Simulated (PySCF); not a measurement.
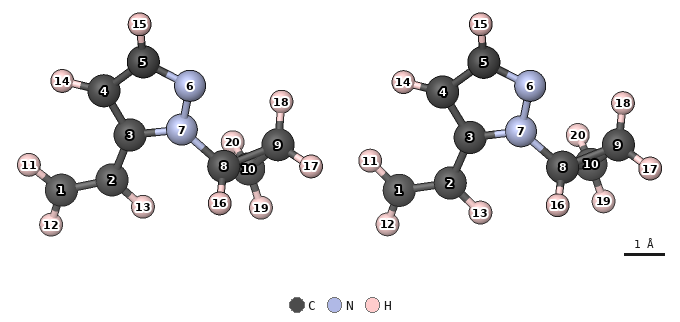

Two geometries of C8H10N2, drawn at one scale. One is the start of a relaxation, the other its converged end. A ball-and-stick model, seen at a tilt.

All numbers below come from PBE0-D3(BJ)/def2-SVP geometry optimisation, gas phase in PySCF 2.14.0, density-fitted response routines. 

Q: Which one is relaxed?

A: The left one is the relaxed one. The start comes from GFN2-xTB. Its atoms were then displaced at random by about 0.01 Å. H13 moves most after the best rigid fit: 0.28 Å. By element the largest moves are H 0.28 Å, C 0.13 Å, N 0.09 Å. Some distances before and after: C4–H14 1.023 → 1.087 Å, C1–H12 1.046 → 1.092 Å, C3–N7 1.332 → 1.369 Å, C8–C9 1.520 → 1.490 Å. Bond angles that change, for instance: C3–C4–H14 130.1° → 127.1°, C2–C3–C4 129.3° → 132.2°, C3–C4–C5 101.9° → 104.7°. Over 12 geometry steps the energy falls by 0.297 eV.

The PBE0-D3(BJ)/def2-SVP geometry optimisation behind this (20 atoms in its input) took 4 min on one thread of Arm Neoverse V1, with a peak memory of 0.79 GiB. The host was shared, so the time is rough.
